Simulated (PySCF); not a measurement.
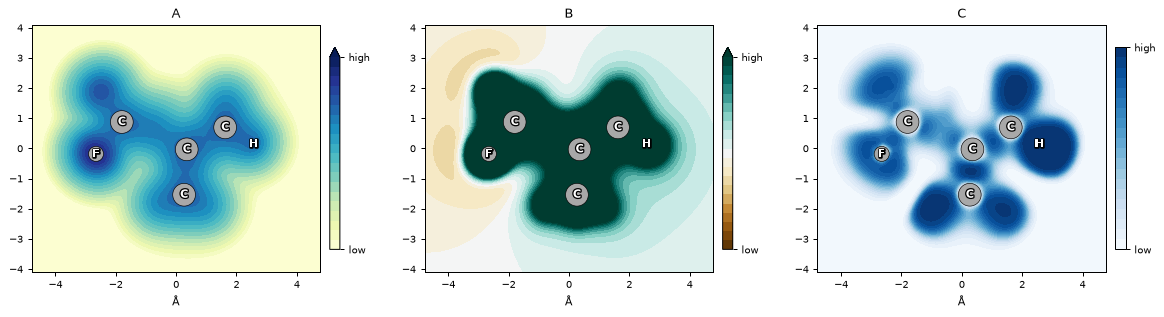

C4H6F2O2: 3 fields on the plane of atoms C1, C2 and C7, with unlabelled colour scales. Grey discs cover the atomic cores.

Geometry: GFN2-xTB.

Computed with PySCF 2.14.0, PBE0/pcSseg-1, SCF density, gas phase, non-relativistic.

```yaml
atoms:
  - { symbol: C, position_ang: [-1.0752, 0.8669, 0.7850] }
  - { symbol: C, position_ang: [-0.3946, -0.2091, -0.0205] }
  - { symbol: O, position_ang: [0.8997, -0.5363, 0.4342] }
  - { symbol: C, position_ang: [1.9028, 0.2055, -0.0915] }
  - { symbol: F, position_ang: [3.0415, -0.4908, 0.0005] }
  - { symbol: F, position_ang: [2.1053, 1.3443, 0.6249] }
  - { symbol: C, position_ang: [-1.1234, -1.2929, -0.6862] }
  - { symbol: O, position_ang: [-0.5504, -0.2174, -1.3953] }
  - { symbol: H, position_ang: [-0.4746, 1.7740, 0.7753] }
  - { symbol: H, position_ang: [-1.1848, 0.5300, 1.8126] }
  - { symbol: H, position_ang: [-2.0517, 1.0803, 0.3604] }
  - { symbol: H, position_ang: [1.7402, 0.4989, -1.1444] }
  - { symbol: H, position_ang: [-2.2054, -1.3076, -0.6555] }
  - { symbol: H, position_ang: [-0.6302, -2.2462, -0.8217] }
```

**Which field does each panel show? The fields are: electron density, electron localisation function and electrostatic potential.**

Panel A: electron density. Panel B: electrostatic potential (strongly positive close to the atoms, with negative regions outside electron-rich atoms). Panel C: electron localisation function. From the grid: C–F (1.36 Å): ρ is about 2.2 e/Å³ halfway, with its minimum of 1.8 e/Å³ about 0.5 Å from C; the ELF peaks at about 0.85 between the atoms, as expected for a polar covalent bond. C–C (1.47 Å): ρ at the midpoint is about 1.7 e/Å³; the ELF peaks at about 0.85 between the atoms, as expected for localised, covalent bonding.

Timing: the PBE0/pcSseg-1 NMR shielding run behind this (14 atoms in its input) took 25 s of wall time on one thread of Arm Neoverse V1, with a peak memory of 0.74 GiB. The host was shared with other jobs.
